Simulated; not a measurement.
# Single-point calculation, with input and output: RaF2

System: RaF2 (Fm-3m, 3 atoms in the cell).
Method: DFT, LDA, plane waves, PAW.

The structure was built on a prototype by a generator; it need not be a known phase. The run did not end well.

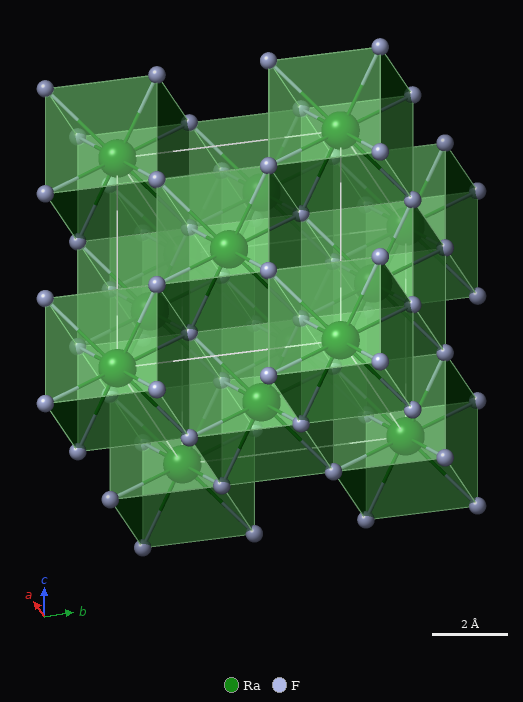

Fig. 1: The structure (polyhedral view of the cell 4 times as large as that of the calculation, set on its symmetry axes, seen at an oblique angle; polyhedra are completed across the faces of the cell).

## The input
```yaml
crystal:
  lattice:
    - [0.0, 3.1245230717, 3.1245230717]
    - [3.1245230717, 0.0, 3.1245230717]
    - [3.1245230717, 3.1245230717, 0.0]
  atoms:
    - { symbol: Ra, position: [0.0, 0.0, 0.0] }
    - { symbol: F, position: [0.25, 0.25, 0.25] }
    - { symbol: F, position: [0.75, 0.75, 0.75] }
basis:
  ecutwfc: 600
  ecutrho_ratio: 5
kpoints:
  mp_grid: { grid: [8, 8, 8] }
hamiltonian:
  xc: lda
scf:
  occupations: { method: gaussian, width: 0.05 }
  mixing: { algorithm: anderson, beta: 1.0, ndim: 1, preconditioner: none }
  max_iter: 50
output:
  forces: true
  stress: true
```

Command:
```bash
dft run input.yaml --threads 4 --pin off --max-ram 4096MiB --backend cpu --events-out ev --progress --plain --runs-dir out
```

## What the program printed
```
Engine: dft, aarch64-unknown-linux-gnu
Pseudopotentials: kind: paw
Pseudopotential: Ra, paw, valence charge 20, recommended cutoff 540 eV (normal), Ra.paw
Pseudopotential: F, paw, valence charge 7, recommended cutoff 420 eV (normal), F.paw
Functional definition: SPW92
  exchange = slater_x
  correlation = pw_c
Crystal: 3 atoms, lattice volume = 61.007 Å³
Basis set: ecut = 600 eV, 2085 PW (Γ)
Bands: 21, of which v1, the nominal top of the filled ones, is band 17 counted from 1 (16 counted from 0)
Symmetry: 48 space group operations
Space group: Fm-3m (ITA 225), of the structure as read, at distance tolerance 3.9e-5 Å
k-points: 29 of 512
Non-local potential: Ra, projectors of the file, l = 0: 3, l = 1: 3, l = 2: 3, l = 3: 3
Non-local potential: F, projectors of the file, l = 0: 2, l = 1: 2, l = 2: 1
PAW form: soft (Blöchl's): semilocal exchange-correlation on the pseudo side does not see the compensation charge
PAW frozen core: Ra, regenerated for the run's functional, and the local potential with it (the file was generated under x = pbe(κ = 0.804, μ = 0.2195149727645171), c = pbe(β = 0.06672455060314922))
PAW frozen core: F, regenerated for the run's functional, and the local potential with it (the file was generated under x = pbe(κ = 0.804, μ = 0.2195149727645171), c = pbe(β = 0.06672455060314922))
PAW one-centre angular grid: Ra, 590 points (default); XC on 64 Gauss nodes
PAW one-centre angular grid: F, 110 points (default); XC on 64 Gauss nodes
Initial density: superposition of atomic densities (chi_scale 0.1, normalization cell, long waves kept (reshape's long-wave potential 0.00 eV rms))
Initial wavefunctions: pseudopotential atomic-orbital guess
Functional: x = slater, c = lda
SCF iter   1: F=—  HF=-16609.408912 eV  |F-HF|=—  |Δ(HF+E_count)|=         —  Δρ=2.38e-1  dr2=3.20e1  ethr=3.10e-3  ⟨swp⟩=10.0  Hψ=4101  notcnv=0
SCF iter   2: F=—  HF=-16641.258141 eV  |F-HF|=—  |Δ(HF+E_count)|=    3.18e1  Δρ=5.01e-1  dr2=9.87e1  ethr=3.10e-3  ⟨swp⟩=8.2  Hψ=3127  notcnv=0
SCF iter   3: F=—  HF=-16744.083257 eV  |F-HF|=—  |Δ(HF+E_count)|=    1.03e2  Δρ=1.12e0  dr2=7.03e2  ethr=3.10e-3  ⟨swp⟩=12.4  Hψ=4160  notcnv=0  defer=23
SCF iter   4: F=—  HF=-17393.700004 eV  |F-HF|=—  |Δ(HF+E_count)|=    6.50e2  Δρ=1.67e0  dr2=1.52e3  ethr=3.10e-3  ⟨swp⟩=13.7  Hψ=5375  notcnv=0  defer=20
SCF iter   5: F=—  HF=-18095.048683 eV  |F-HF|=—  |Δ(HF+E_count)|=    7.01e2  Δρ=2.43e0  dr2=4.37e3  ethr=3.10e-3  ⟨swp⟩=11.0  Hψ=8459  notcnv=0  defer=4
SCF iter   6: F=—  HF=-21642.291564 eV  |F-HF|=—  |Δ(HF+E_count)|=    3.55e3  Δρ=3.33e0  dr2=9.18e3  ethr=3.10e-3  ⟨swp⟩=23.4  Hψ=13879  notcnv=1  defer=64
SCF iter   7: F=—  HF=-23252.911243 eV  |F-HF|=—  |Δ(HF+E_count)|=    1.61e3  Δρ=4.09e0  dr2=1.19e4  ethr=3.10e-3  ⟨swp⟩=17.5  Hψ=14461  notcnv=0  defer=3
SCF iter   8: F=—  HF=-24260.410672 eV  |F-HF|=—  |Δ(HF+E_count)|=    1.01e3  Δρ=4.10e0  dr2=1.19e4  ethr=3.10e-3  ⟨swp⟩=24.7  Hψ=16512  notcnv=0  defer=78
SCF iter   9: F=—  HF=-23298.747691 eV  |F-HF|=—  |Δ(HF+E_count)|=    9.62e2  Δρ=4.10e0  dr2=1.19e4  ethr=3.10e-3  ⟨swp⟩=17.0  Hψ=13855  notcnv=0  defer=3
SCF iter  10: F=—  HF=-24261.284112 eV  |F-HF|=—  |Δ(HF+E_count)|=    9.63e2  Δρ=4.10e0  dr2=1.19e4  ethr=3.10e-3  ⟨swp⟩=25.1  Hψ=15848  notcnv=1  defer=79
SCF iter  11: F=—  HF=-23298.877666 eV  |F-HF|=—  |Δ(HF+E_count)|=    9.62e2  Δρ=4.10e0  dr2=1.19e4  ethr=3.10e-3  ⟨swp⟩=16.7  Hψ=13794  notcnv=0  defer=3
SCF iter  12: F=—  HF=-24261.319608 eV  |F-HF|=—  |Δ(HF+E_count)|=    9.62e2  Δρ=4.10e0  dr2=1.19e4  ethr=3.10e-3  ⟨swp⟩=23.5  Hψ=16161  notcnv=0  defer=84
SCF iter  13: F=—  HF=-23298.795788 eV  |F-HF|=—  |Δ(HF+E_count)|=    9.63e2  Δρ=4.10e0  dr2=1.19e4  ethr=3.10e-3  ⟨swp⟩=16.9  Hψ=13698  notcnv=0  defer=2
SCF iter  14: F=—  HF=-24261.296456 eV  |F-HF|=—  |Δ(HF+E_count)|=    9.63e2  Δρ=4.10e0  dr2=1.19e4  ethr=3.10e-3  ⟨swp⟩=25.4  Hψ=15991  notcnv=1  defer=80
SCF iter  15: F=—  HF=-23298.669782 eV  |F-HF|=—  |Δ(HF+E_count)|=    9.63e2  Δρ=4.10e0  dr2=1.19e4  ethr=3.10e-3  ⟨swp⟩=16.8  Hψ=13756  notcnv=0  defer=4
SCF iter  16: F=—  HF=-24261.253159 eV  |F-HF|=—  |Δ(HF+E_count)|=    9.63e2  Δρ=4.10e0  dr2=1.19e4  ethr=3.10e-3  ⟨swp⟩=26.0  Hψ=16297  notcnv=1  defer=81
SCF iter  17: F=—  HF=-23298.826805 eV  |F-HF|=—  |Δ(HF+E_count)|=    9.62e2  Δρ=4.10e0  dr2=1.19e4  ethr=3.10e-3  ⟨swp⟩=17.0  Hψ=13874  notcnv=0  defer=4
SCF iter  18: F=—  HF=-24261.274475 eV  |F-HF|=—  |Δ(HF+E_count)|=    9.62e2  Δρ=4.10e0  dr2=1.19e4  ethr=3.10e-3  ⟨swp⟩=25.1  Hψ=16087  notcnv=0  defer=79
SCF iter  19: F=—  HF=-23298.764835 eV  |F-HF|=—  |Δ(HF+E_count)|=    9.63e2  Δρ=4.10e0  dr2=1.19e4  ethr=3.10e-3  ⟨swp⟩=16.7  Hψ=13834  notcnv=0  defer=3
SCF iter  20: F=—  HF=-24261.253342 eV  |F-HF|=—  |Δ(HF+E_count)|=    9.62e2  Δρ=4.10e0  dr2=1.19e4  ethr=3.10e-3  ⟨swp⟩=26.3  Hψ=16848  notcnv=0  defer=80
SCF iter  21: F=—  HF=-23298.834961 eV  |F-HF|=—  |Δ(HF+E_count)|=    9.62e2  Δρ=4.10e0  dr2=1.19e4  ethr=3.10e-3  ⟨swp⟩=16.9  Hψ=13878  notcnv=0  defer=3
SCF iter  22: F=—  HF=-24261.241270 eV  |F-HF|=—  |Δ(HF+E_count)|=    9.62e2  Δρ=4.10e0  dr2=1.19e4  ethr=3.10e-3  ⟨swp⟩=26.2  Hψ=16522  notcnv=0  defer=82
SCF iter  23: F=—  HF=-23298.985892 eV  |F-HF|=—  |Δ(HF+E_count)|=    9.62e2  Δρ=4.10e0  dr2=1.19e4  ethr=3.10e-3  ⟨swp⟩=16.6  Hψ=13786  notcnv=0  defer=2
SCF iter  24: F=—  HF=-24261.250850 eV  |F-HF|=—  |Δ(HF+E_count)|=    9.62e2  Δρ=4.10e0  dr2=1.19e4  ethr=3.10e-3  ⟨swp⟩=25.0  Hψ=16584  notcnv=1  defer=78
SCF iter  25: F=—  HF=-23298.823900 eV  |F-HF|=—  |Δ(HF+E_count)|=    9.62e2  Δρ=4.10e0  dr2=1.19e4  ethr=3.10e-3  ⟨swp⟩=16.9  Hψ=13817  notcnv=0  defer=3
SCF iter  26: F=—  HF=-24261.292745 eV  |F-HF|=—  |Δ(HF+E_count)|=    9.62e2  Δρ=4.10e0  dr2=1.19e4  ethr=3.10e-3  ⟨swp⟩=25.3  Hψ=16217  notcnv=2  defer=79
SCF iter  27: F=—  HF=-23298.838982 eV  |F-HF|=—  |Δ(HF+E_count)|=    9.62e2  Δρ=4.10e0  dr2=1.19e4  ethr=3.10e-3  ⟨swp⟩=17.2  Hψ=14092  notcnv=0  defer=2
SCF iter  28: F=—  HF=-24261.314852 eV  |F-HF|=—  |Δ(HF+E_count)|=    9.62e2  Δρ=4.10e0  dr2=1.19e4  ethr=3.10e-3  ⟨swp⟩=25.2  Hψ=16311  notcnv=0  defer=81
SCF iter  29: F=—  HF=-23298.859129 eV  |F-HF|=—  |Δ(HF+E_count)|=    9.62e2  Δρ=4.10e0  dr2=1.19e4  ethr=3.10e-3  ⟨swp⟩=16.7  Hψ=13929  notcnv=0  defer=3
SCF iter  30: F=—  HF=-24261.266497 eV  |F-HF|=—  |Δ(HF+E_count)|=    9.62e2  Δρ=4.10e0  dr2=1.19e4  ethr=3.10e-3  ⟨swp⟩=23.9  Hψ=15875  notcnv=0  defer=84
SCF iter  31: F=—  HF=-23298.795983 eV  |F-HF|=—  |Δ(HF+E_count)|=    9.62e2  Δρ=4.10e0  dr2=1.19e4  ethr=3.10e-3  ⟨swp⟩=16.3  Hψ=13769  notcnv=0  defer=3
SCF iter  32: F=—  HF=-24261.316175 eV  |F-HF|=—  |Δ(HF+E_count)|=    9.63e2  Δρ=4.10e0  dr2=1.19e4  ethr=3.10e-3  ⟨swp⟩=26.4  Hψ=16445  notcnv=0  defer=78
SCF iter  33: F=—  HF=-23298.799669 eV  |F-HF|=—  |Δ(HF+E_count)|=    9.63e2  Δρ=4.10e0  dr2=1.19e4  ethr=3.10e-3  ⟨swp⟩=17.1  Hψ=13813  notcnv=0  defer=3
SCF iter  34: F=—  HF=-24261.300360 eV  |F-HF|=—  |Δ(HF+E_count)|=    9.63e2  Δρ=4.10e0  dr2=1.19e4  ethr=3.10e-3  ⟨swp⟩=23.6  Hψ=15738  notcnv=0  defer=83
SCF iter  35: F=—  HF=-23298.756373 eV  |F-HF|=—  |Δ(HF+E_count)|=    9.63e2  Δρ=4.10e0  dr2=1.19e4  ethr=3.10e-3  ⟨swp⟩=17.1  Hψ=13954  notcnv=0  defer=2
SCF iter  36: F=—  HF=-24261.283907 eV  |F-HF|=—  |Δ(HF+E_count)|=    9.63e2  Δρ=4.10e0  dr2=1.19e4  ethr=3.10e-3  ⟨swp⟩=25.0  Hψ=16265  notcnv=1  defer=80
SCF iter  37: F=—  HF=-23298.844308 eV  |F-HF|=—  |Δ(HF+E_count)|=    9.62e2  Δρ=4.10e0  dr2=1.19e4  ethr=3.10e-3  ⟨swp⟩=17.0  Hψ=13901  notcnv=0  defer=3
SCF iter  38: F=—  HF=-24261.263325 eV  |F-HF|=—  |Δ(HF+E_count)|=    9.62e2  Δρ=4.10e0  dr2=1.19e4  ethr=3.10e-3  ⟨swp⟩=25.1  Hψ=16190  notcnv=0  defer=84
SCF iter  39: F=—  HF=-23298.597404 eV  |F-HF|=—  |Δ(HF+E_count)|=    9.63e2  Δρ=4.10e0  dr2=1.19e4  ethr=3.10e-3  ⟨swp⟩=16.4  Hψ=13783  notcnv=0  defer=4
SCF iter  40: F=—  HF=-24261.201731 eV  |F-HF|=—  |Δ(HF+E_count)|=    9.63e2  Δρ=4.10e0  dr2=1.19e4  ethr=3.10e-3  ⟨swp⟩=23.5  Hψ=15928  notcnv=1  defer=87
SCF iter  41: F=—  HF=-23298.750091 eV  |F-HF|=—  |Δ(HF+E_count)|=    9.62e2  Δρ=4.10e0  dr2=1.19e4  ethr=3.10e-3  ⟨swp⟩=16.5  Hψ=13845  notcnv=0  defer=4
SCF iter  42: F=—  HF=-24261.265414 eV  |F-HF|=—  |Δ(HF+E_count)|=    9.63e2  Δρ=4.10e0  dr2=1.19e4  ethr=3.10e-3  ⟨swp⟩=24.6  Hψ=16115  notcnv=0  defer=81
SCF iter  43: F=—  HF=-23298.779114 eV  |F-HF|=—  |Δ(HF+E_count)|=    9.62e2  Δρ=4.10e0  dr2=1.19e4  ethr=3.10e-3  ⟨swp⟩=17.2  Hψ=14033  notcnv=0  defer=3
SCF iter  44: F=—  HF=-24261.295806 eV  |F-HF|=—  |Δ(HF+E_count)|=    9.63e2  Δρ=4.10e0  dr2=1.19e4  ethr=3.10e-3  ⟨swp⟩=25.3  Hψ=16074  notcnv=2  defer=78
SCF iter  45: F=—  HF=-23298.739202 eV  |F-HF|=—  |Δ(HF+E_count)|=    9.63e2  Δρ=4.10e0  dr2=1.19e4  ethr=3.10e-3  ⟨swp⟩=16.4  Hψ=13722  notcnv=0  defer=2
SCF iter  46: F=—  HF=-24261.271748 eV  |F-HF|=—  |Δ(HF+E_count)|=    9.63e2  Δρ=4.10e0  dr2=1.19e4  ethr=3.10e-3  ⟨swp⟩=24.5  Hψ=16361  notcnv=0  defer=84
```

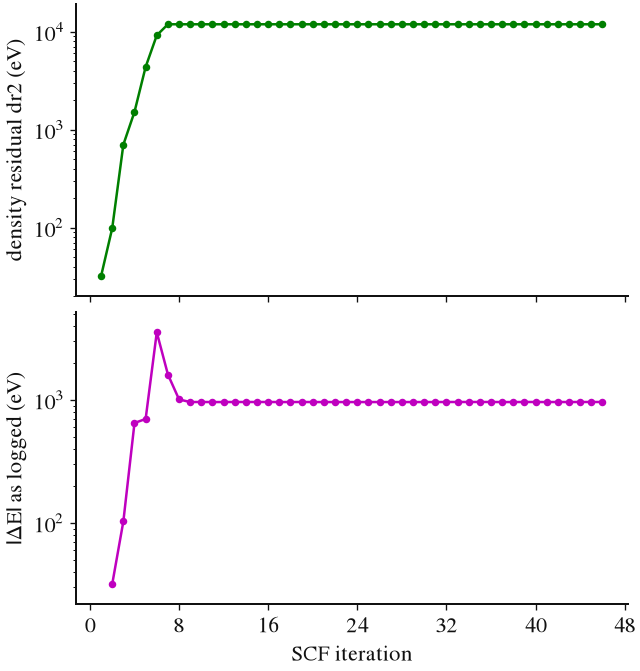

Fig. 2: Convergence of the self-consistent field: density residual dr2 and size of the energy change against the SCF iteration. The run ended after 46 iterations.

## Outcome

- outcome: stopped at the time limit
- space group (tolerance 0.01 Å): Fm-3m (225)
- hardware: 4 threads of Arm Neoverse N1, 98 GiB of memory available, shared host
- wall time: 60 s (CPU time 3.9 min)
- peak memory: 0.48 GiB

## What went wrong

A setting was made wrong on purpose: mixing far too strong (`scf.mixing`). Undamped mixing lets the charge slosh. The run was cut off by its time limit, so the output is incomplete. The program warns: Warning: RAYON_NUM_THREADS=4 ignored (pool sized by the plan → 4); use --threads N.
